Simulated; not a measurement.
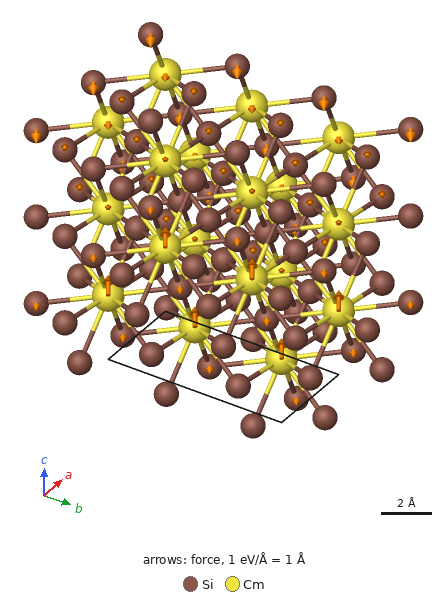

Starting geometry of a slab of composition CmSi₃ (cut from the Pm-3m phase) with the computed forces as orange arrows. The picture is a ball-and-stick view of the 1 × 2 repeat of the cell, outlined in the plane, without the vacuum, seen from a free direction.

The slab is the (1 0 0) face of CmSi3.

Theory: DFT PBE+U, scalar-relativistic, plane waves, PAW.

The input:
```yaml
crystal:
  lattice:
    - [4.1774266154, 0.0, 0.0]
    - [0.0, 4.1774266154, 0.0]
    - [0.0, 0.0, 25.4435665385]
  atoms:
    - { symbol: Si, position: [0.5, 0.0, 0.2947699957] }
    - { symbol: Si, position: [0.0, 0.5, 0.2947699957] }
    - { symbol: Cm, position: [0.0, 0.0, 0.3768619974], spin: 7.36 }
    - { symbol: Si, position: [0.5, 0.5, 0.3768619974] }
    - { symbol: Si, position: [0.5, 0.0, 0.4589539991] }
    - { symbol: Si, position: [0.0, 0.5, 0.4589539991] }
    - { symbol: Cm, position: [0.0, 0.0, 0.5410460009], spin: 7.36 }
    - { symbol: Si, position: [0.5, 0.5, 0.5410460009] }
    - { symbol: Si, position: [0.5, 0.0, 0.6231380026] }
    - { symbol: Si, position: [0.0, 0.5, 0.6231380026] }
    - { symbol: Cm, position: [0.0, 0.0, 0.7052300043], spin: 7.36 }
    - { symbol: Si, position: [0.5, 0.5, 0.7052300043] }
basis:
  ecutwfc: 420
kpoints:
  mp_grid: { grid: [7, 7, 1] }
hamiltonian:
  xc: pbe
  hubbard: { sites: [{ species: Cm, l: f, u_eff: 4.0 }] }
scf:
  occupations: { method: gaussian, width: 0.1 }
  lower_state_search: "off"
output:
  forces: true
  eigenvalues: true
  populations: true
  write_density: true
  write_potential: true
  elf: true
  volumetric_format: npy
magnetization:
  spin_polarized: true
relax:
  adjacent_minimum: "off"
  f_tol: 0.02
  max_steps: 60
efield:
  axis: 3
  dipole_correction: true
  ramp_width: 0.04
checkpoint:
  read: start.run
  write: ck
  compress: false
  write_wavefunctions: false
  write_every: 100000
```

Command:
```bash
dft run input.yaml --threads 4 --pin off --max-ram 10240MiB --backend cpu --events-out ev --progress --plain --runs-dir out
```

**Is this structure relaxed? If not, where do the atoms go?**

It isn't relaxed: the largest force vector, on Cm3, is 1.00 eV/Å. The final displacements follow the starting forces only in part (cosine between the two patterns 0.38). The largest move relative to the structure's centre is that of Si4, 0.92 Å along the normal (−c). Largest moves by element: Si 0.92 Å, Cm 0.49 Å. The cell stays as it was. Near-neighbour distances that change, for instance: Si4–Si5 2.954 → 3.787 Å, Si8–Si10 2.954 → 3.709 Å, Si5–Si8 2.954 → 2.552 Å, Si10–Si12 2.954 → 2.566 Å. Bond angles that change, for instance: Cm3–Si4–Cm3 180.0° → 143.4°, Cm7–Si8–Cm7 180.0° → 145.9°, Cm11–Si12–Cm11 180.0° → 157.5°. Over 9 geometry steps the energy falls by 0.906 eV per cell of the calculation. Largest force component: 1 eV/Å at the start, 0.0058 eV/Å at the end. The run may lie on a higher electronic state than the lowest, so the end point isn't shown to be the ground-state structure. The run took 2.1 min on 4 threads of Intel(R) Xeon(R) 6975P-C (Granite Rapids), with other jobs on the host, peak memory 1.4 GiB.
